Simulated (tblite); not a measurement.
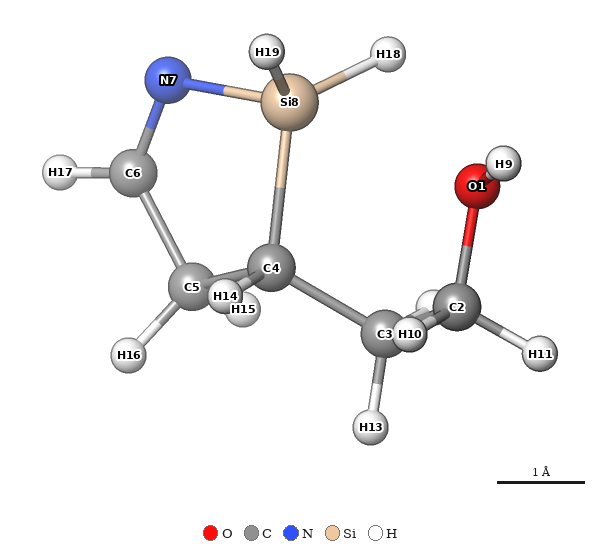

Fig. 1: The input geometry (ball-and-stick view, seen at a tilt; atoms are numbered from 1 in the order of the input).

**Relaxed scan of C5H11NOSi**

System: C5H11NOSi.
Method: GFN2-xTB relaxed scan under a harmonic restraint, gas phase (tblite 0.8.0).

### Log
```
point  coordinate     E/eV
  0     -9.900     -680.82353
  1     -0.400     -680.79911
  2      9.100     -680.76992
  3     18.500     -680.74011
```

This output came from the following input.

### The input
```
{"job": {"xc": "GFN2-xTB", "basis": "xTB", "coordinate": [["t", [7, 3, 4, 5], 1.0]], "kind": "drive"}, "charge": 0, "multiplicity": 1}
O      1.892885     1.359546    -0.039266
C      2.196375     0.058865     0.421929
C      1.033090    -0.855800     0.057965
C     -0.239657    -0.338139     0.707196
C     -1.485767    -1.169838     0.394818
C     -2.638331    -0.212132     0.261261
N     -2.452471     1.025694     0.145023
Si    -0.738372     1.430573     0.149500
H      2.473665     2.001292     0.378648
H      2.332051     0.058873     1.511536
H      3.126692    -0.295904    -0.044490
H      0.919875    -0.860496    -1.027486
H      1.268480    -1.872314     0.386637
H     -0.090168    -0.345595     1.791893
H     -1.377407    -1.682778    -0.566080
H     -1.699074    -1.931827     1.148164
H     -3.649162    -0.613319     0.245711
H     -0.407352     1.806188    -1.216366
H     -0.498419     2.455704     1.157922
```

The first line tells a small driver script what to run in tblite; the rest is the geometry in Å.

Run as:
```bash
OMP_NUM_THREADS=1 python <driver script> task.json out
```

### Results in brief

| quantity | value |
| --- | --- |
| outcome | converged |
| hardware | 1 CPU thread, shared host |
| wall time | 1.1 s |
| peak memory | 0.19 GiB |

Hardware used: one thread of Arm Neoverse V2. The machine was shared with other jobs.
